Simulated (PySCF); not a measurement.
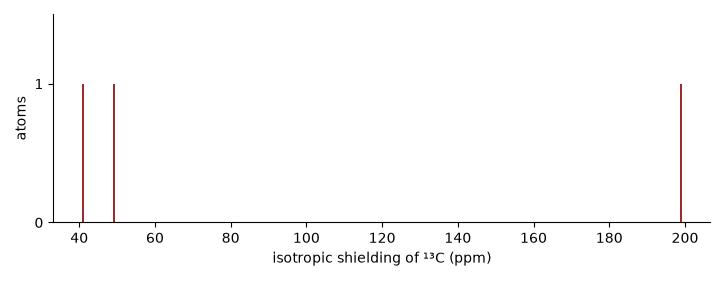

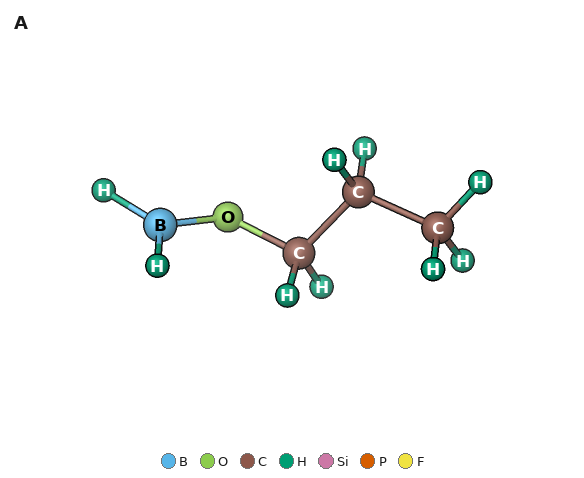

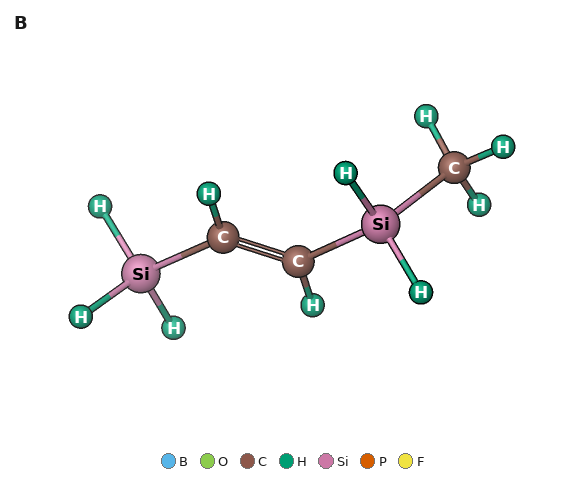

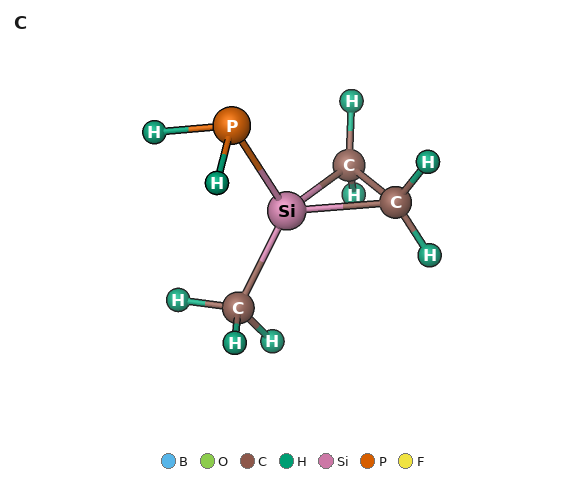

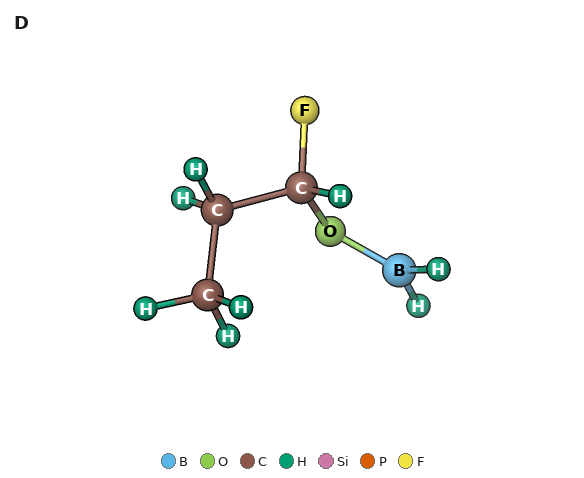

The sticks are computed shieldings of one of the molecules, for one fixed geometry (PBE0-D3(BJ)/def2-SVP) with near-equal lines merged to their mean. Low shielding means a high chemical shift. Method: GIAO PBE0/def2-SVP NMR shielding, non-relativistic, gas phase (PySCF 2.14.0).

Question: Which molecule gives this pattern?

Answer: B, `C[SiH2]/C=C/[SiH3]`. Its 3 C atoms give lines at 41.0, 49.3, 198.8 ppm.

Cost: 4 timed runs behind this (PBE0/def2-SVP NMR shielding; inputs of 14 to 15 atoms) needed 8.8 to 12 s of wall time each, on one thread of Arm Neoverse V1 or Arm Neoverse V2. The hosts were shared, so the times are rough.
